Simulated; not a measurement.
# Breaking a chain at one bond: linear Sc chain

Runs of a linear Sc chain, by revPBE; each point is a run of its own. The vertical scale is logarithmic.

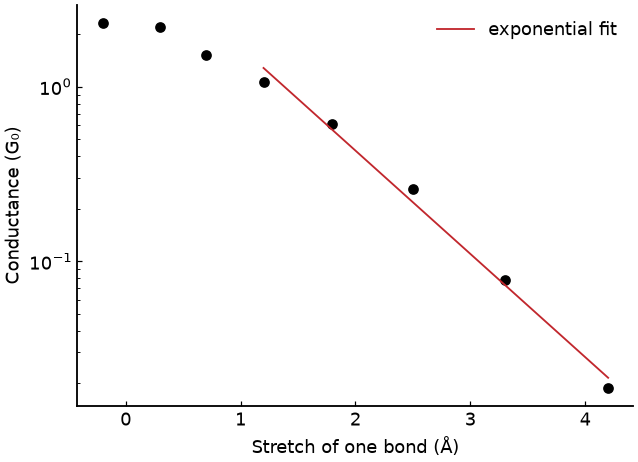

With the bond near its usual length the chain conducts 2.33 G₀; stretched by 4.2 Å it has 0.019 G₀ left. Beyond 0.9 Å of stretch the conductance falls by a factor e for every 0.73 Å, which is a decay of β = 1.36 per Å. Single conductances are uncertain: the largest of the program's own error estimates, for steps of the potential in the leads, reaches 16 %, and others add to it.

| Stretch of one bond (Å) | Conductance (G₀) |
| --- | --- |
| −0.2 | 2.3 |
| 0.3 | 2.2 |
| 0.7 | 1.5 |
| 1.2 | 1.1 |
| 1.8 | 0.61 |
| 2.5 | 0.26 |
| 3.3 | 0.078 |
| 4.2 | 0.019 |

Values given without a source come from calculations.

Wall times in the study that this comes from, which may hold more runs than are used here (SCF, transmission and DOS, revPBE, spin-polarised, Sc, 12 atoms, k-mesh 1×1×4, cutoff 420 eV): 8 runs, 36 to 67 s each, on 4 threads of AMD EPYC 9R45 (Zen 5), shared host.
